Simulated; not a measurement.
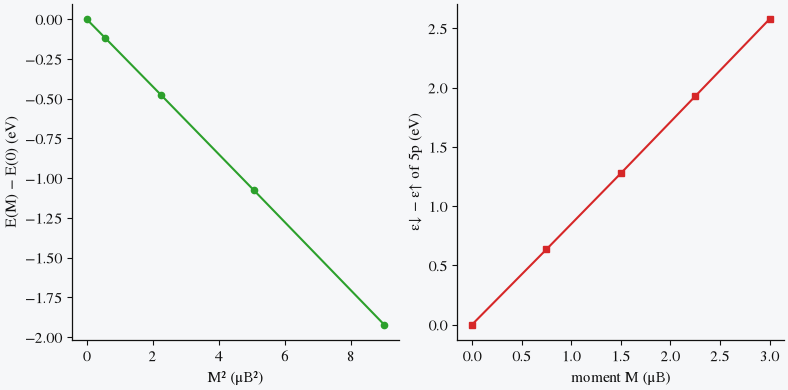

For I²⁺ in [Kr] 4d10 5s2 5p3, the spin moment of the 5p shell is fixed at a series of values. Level of theory: non-relativistic Kohn-Sham, PBE, spin-polarised, spherical densities, point nucleus. Computed with the in-house radial solver. The plot shows the energy and the exchange splitting.

**Describe both curves.**

The energy falls with the moment, to −1.92 eV at M = 3 μB, the largest moment run, in line with Hund's first rule (at fractional spins the functional's fractional-spin error adds to the fall). A fit E = −I M²/4 gives an exchange integral I of about 0.85 eV, and the exchange splitting grows nearly in proportion to M, to 2.58 eV (0.86 eV per μB).

Run times: 5 timed runs behind this took 0.25 to 0.27 s of wall time each (median 0.26 s), on one thread (processor not recorded).
